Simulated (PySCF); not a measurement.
Input

```
mol = gto.M(atom='''
La    -0.00000    -0.00000     0.89295
C      2.30555     0.00107    -0.04104
H      2.40276     0.77482    -0.82798
H      3.09817     0.21635     0.70418
H      2.57067    -0.96499    -0.51321
C     -1.15370     1.99613    -0.04104
H     -1.87239     1.69344    -0.82798
H     -1.73645     2.57492     0.70418
H     -0.44963     2.70876    -0.51321
C     -1.15185    -1.99720    -0.04104
H     -0.53037    -2.46826    -0.82798
H     -1.36172    -2.79127     0.70418
H     -2.12104    -1.74377    -0.51321''',
    basis={'La': 'lcecp-1-SVP', 'C': 'def2-SVP', 'H': 'def2-SVP'},
    ecp={'La': 'lcecp-1-SVP'},
    charge=0, spin=0)
mf = dft.RKS(mol, xc='PBE0')
mf.grids.atom_grid = (75, 302)  # f atoms: at least (60, 302), unpruned
mf = mf.density_fit()  # La AutoAux, C def2-universal-JKFIT, H def2-universal-JKFIT
mf.conv_tol = 1e-09; mf.max_cycle = 55
mf.kernel(dm0)
```

Run with:

```sh
OMP_NUM_THREADS=2 python run.py
```

Core potentials replace the inner electrons of La.

The calculation used PySCF 2.14.0, RKS PBE0, La lcecp-1-SVP with ECP46, C def2-SVP, H def2-SVP; non-relativistic Hamiltonian with scalar-relativistic core potentials where named; density fitting.

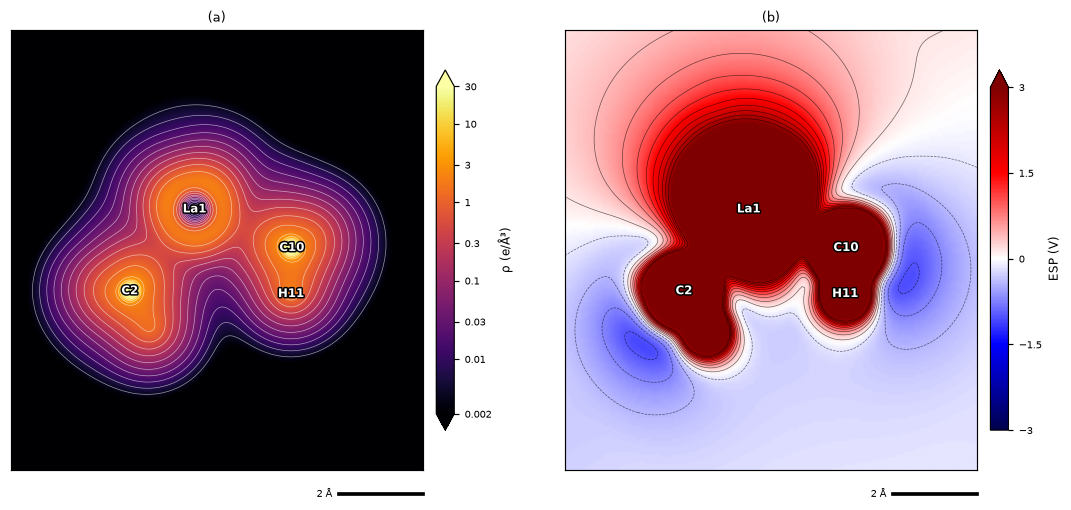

C3H9La (La(CH3)3). (a) electron density; (b) electrostatic potential on the plane of atoms C2, La1 and C10.

Question: Describe what can be read from this map.

Answer: Atoms in the plane: La, C and H. C–La (2.49 Å): ρ at the midpoint is about 0.51 e/Å³. C–H (1.11 Å): ρ is about 1.8 e/Å³ halfway. Outside the dense part of the molecule the potential is most negative (−1.1 V) near C2 and C10.

Timing: the PySCF run behind this (13 atoms in its input) took 24 s (wall time) on 2 threads of Arm Neoverse V2. The host was shared, so the time is rough.
